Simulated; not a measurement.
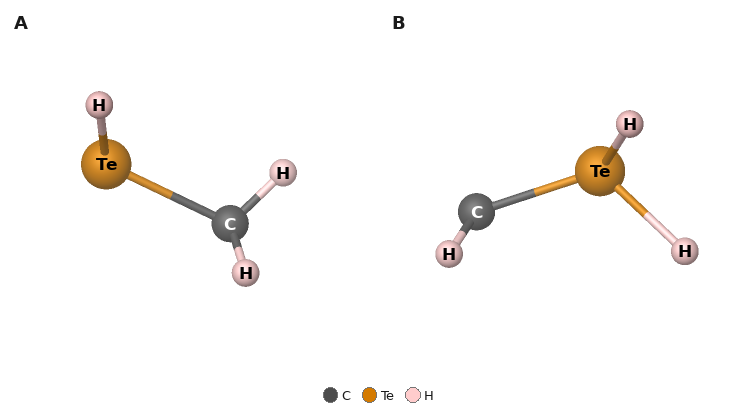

2 stationary structures of one formula. State: charge −1, singlet. Geometries: PBE-D4/def2-SVPD. Electronic energies: PBE-D4/def2-SVPD, without zero-point energy. No frequency run is at hand to confirm each as a minimum.

Which is lowest in energy, and by how much?

A is lowest (Cs); B lies 65.2 kcal/mol above it (Cs).

Of two timed runs behind this (inputs of 5 atoms), the shorter needed 8 s of wall time and the longer 13 s, on 2 threads of Arm Neoverse V2. The hosts were shared with other jobs. The program was a development build.
